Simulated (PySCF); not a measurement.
Single-point calculation, with input and output: Si$_{2}$PH$_{7}$

Si$_{2}$PH$_{7}$, computed with MP2/def2-SVP, RHF (PySCF 2.14.0).

The geometry comes from this level: PBE0-D4/def2-TZVP.

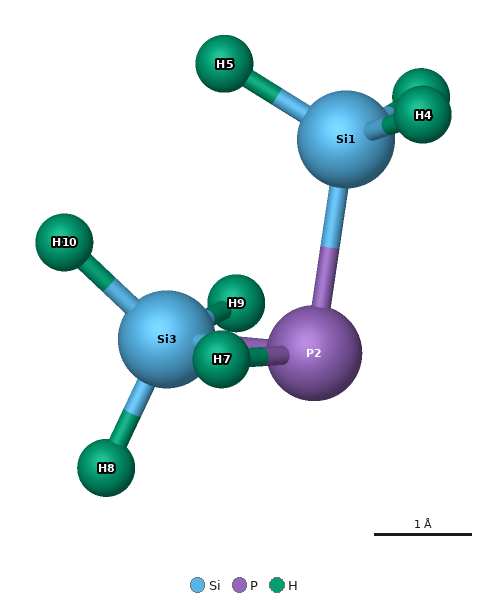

Figure 1. The structure (ball-and-stick view, seen at a tilt; atoms are numbered from 1 in the order of the input). Bond lengths as drawn: H–P 1.42 Å, H–Si 1.49 Å and P–Si 2.25 Å.

The input (job.py):
```python
# [SiH3]P[SiH3]
from pyscf import gto, mp

mol = gto.M(
    atom='''
Si    -1.293600     0.739000    -0.772200
P     -0.480900    -1.286900    -0.226900
Si     1.218600    -0.517700     1.031000
H     -2.304600     0.574000    -1.848800
H     -0.250300     1.695000    -1.230100
H     -1.956000     1.292600     0.437500
H      0.301300    -1.417200    -1.407700
H      2.134200    -1.647000     1.338800
H      0.636600    -0.003100     2.298000
H      1.994800     0.571500     0.380300
''',
    max_memory=1860,
    verbose=3,
    charge=0,
    spin=0,
    basis='def2-svp',
)

calc0 = mol.RHF()
calc0.conv_tol = 1e-10
calc0.kernel()
if not calc0.converged:
    calc0 = calc0.newton().run(calc0.mo_coeff, calc0.mo_occ)

pt = mp.MP2(calc0, frozen=3).run()
energy = pt.e_tot
print('Final energy', energy)
```

Run as:
```bash
OMP_NUM_THREADS=1 python job.py
```

The program's output:
```
converged SCF energy = -922.388103441092
E(RMP2) = -922.746839396181  E_corr = -0.358735955088248
E(SCS-RMP2) = -922.762161725327  E_corr = -0.374058284234606
Final energy -922.7468393961807
```

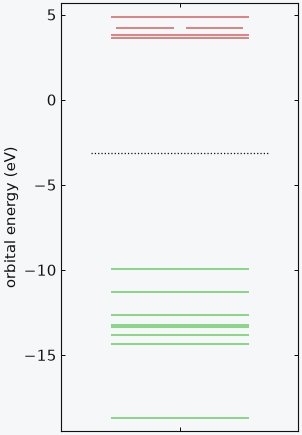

Figure 2. Orbital energies near the frontier (SCF reference); the dotted line parts filled from empty levels, and levels within 0.02 eV of each other stand side by side. Highest filled −9.96 eV, lowest empty 3.66 eV, 13.62 eV apart.

Results in brief:

```tsv
quantity	value
outcome	converged
total energy	−922.746839 hartree
SCF energy	−922.388103 hartree
correlation energy	−0.358736 hartree
basis functions	89
HOMO of the SCF reference	−9.96 eV
LUMO of the SCF reference	3.66 eV
hardware	1 thread of Arm Neoverse V1, 24 GiB of memory available, shared host
wall time	2.4 s
peak memory	0.23 GiB
```
